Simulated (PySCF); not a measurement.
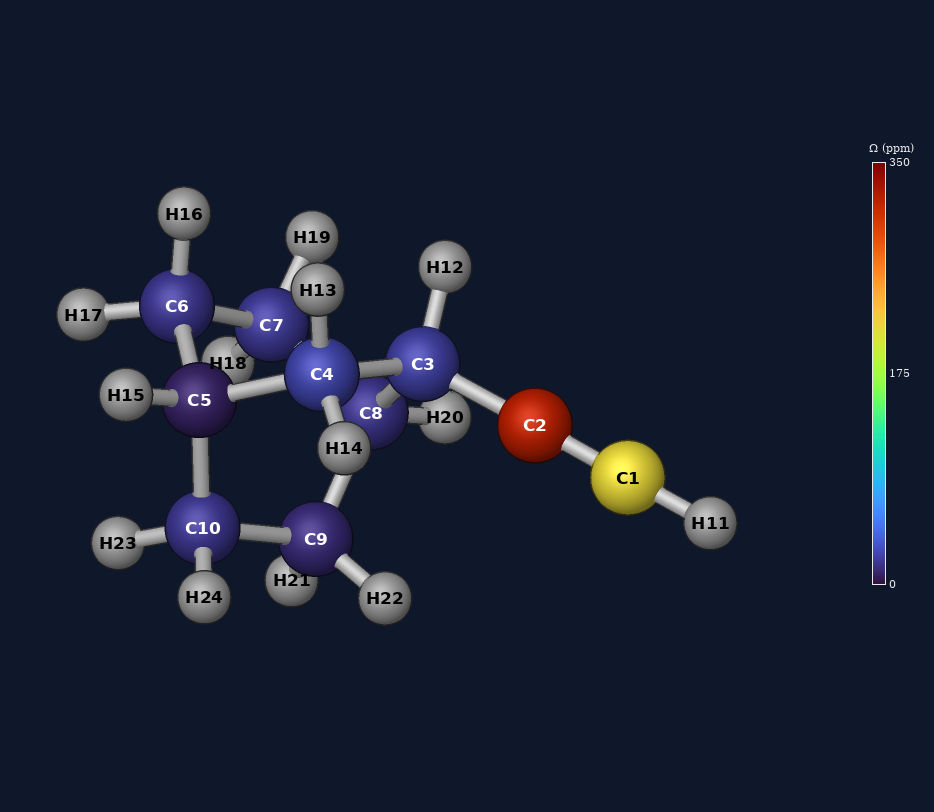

The C atoms are coloured by the span of their shielding tensor. The computed structure is the end point of a PBE0-D3(BJ)/def2-SVP optimisation. No frequency run is at hand to confirm it as a minimum. Method: GIAO PBE0/pcSseg-1 NMR shielding, non-relativistic, IEF-PCM benzene (PySCF 2.14.0). Principal shieldings σ11 ≤ σ22 ≤ σ33, span Ω = σ33 − σ11, skew κ = 3(σiso − σ22)/Ω.

Which C atom has the most anisotropic shielding?

Answer. C2, with a span of 319 ppm.

Give the shielding tensors of the C atoms.

| atom | σ11 | σ22 | σ33 | σiso | Ω | κ |
| --- | --- | --- | --- | --- | --- | --- |
| C1 | 35.9 | 47.1 | 249.8 | 110.9 | 213.9 | 0.90 |
| C2 | −21.2 | −5.8 | 297.5 | 90.2 | 318.7 | 0.90 |
| C3 | 144.2 | 155.6 | 166.6 | 155.5 | 22.4 | −0.02 |
| C4 | 136.1 | 146.7 | 161.3 | 148.0 | 25.2 | 0.16 |
| C5 | 155.4 | 156.7 | 164.2 | 158.7 | 8.8 | 0.71 |
| C6 | 148.9 | 156.6 | 167.4 | 157.6 | 18.5 | 0.17 |
| C7 | 147.7 | 155.6 | 167.5 | 156.9 | 19.8 | 0.20 |
| C8 | 142.4 | 155.2 | 159.5 | 152.4 | 17.1 | −0.50 |
| C9 | 155.9 | 159.9 | 168.7 | 161.5 | 12.7 | 0.37 |
| C10 | 148.2 | 155.9 | 166.9 | 157.0 | 18.7 | 0.18 |

Shieldings and span in ppm.

The PBE0/pcSseg-1 NMR shielding run behind this (24 atoms in its input) took 55 s on one thread (processor not recorded).
